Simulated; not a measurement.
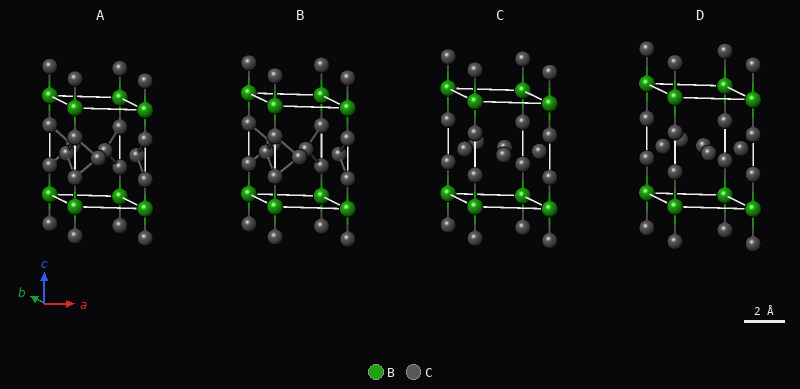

4 geometries from one relaxation of crystalline BC5 (a generated structure, set up in P-62m) (coarse preliminary run), in shuffled order. Style: ball-and-stick. Shown: the cell of the calculation, slightly off an axis.

Theory: DFT PBE, scalar-relativistic, plane waves, PAW. (plane-wave cutoff 420 eV; k-point mesh 6 × 6 × 4; occupations gaussian; smearing width 0.1 eV; no spin polarisation; cell and atoms relaxed; force threshold 0.04 eV/Å; at most 70 steps)

Put them in the order of the run, from the start to the converged end.

D, C, B, A. They are steps 0, 1, 2, 7, at +1397 meV per atom, +531 meV per atom, +44.0 meV per atom relative to the last. After 6 accepted moves (7 points after the start) the energy has fallen by 1397 meV per atom. The largest force component goes from 5.2 to 0.011 eV/Å. Pressure: −30.17 GPa at the start and −0.38 GPa at the end. At 1 point the geometry stayed and the basis and grid were re-selected for the new cell (energy shift of 2.4 meV per atom at most each time). The largest moves relative to the cell, 0.36 Å, are those of C atoms. B stays in place. The volume changes by −27.1 %, with a = b 3.963 → 3.562 Å (−10.1 %), c 5.577 → 5.036 Å (−9.7 %). Near-neighbour distances that change, for instance: C–C 2.962 → 2.045 Å, C–C 1.986 → 1.564 Å, B–C 1.778 → 1.493 Å. New bonds form: C–C (1.99 → 1.56 Å). The space group stays P-62m (No. 189).

Time and hardware: the PBE cell relaxation behind this (6 atoms in its input) took 21 s on one thread of Arm Neoverse V2, with a peak memory of 0.33 GiB. Command: `dft run input.yaml --threads 1 --pin off --max-ram 2560MiB --backend cpu --events-out ev --progress --plain --runs-dir out`. The host was shared, so the time is rough. The program was a development build.
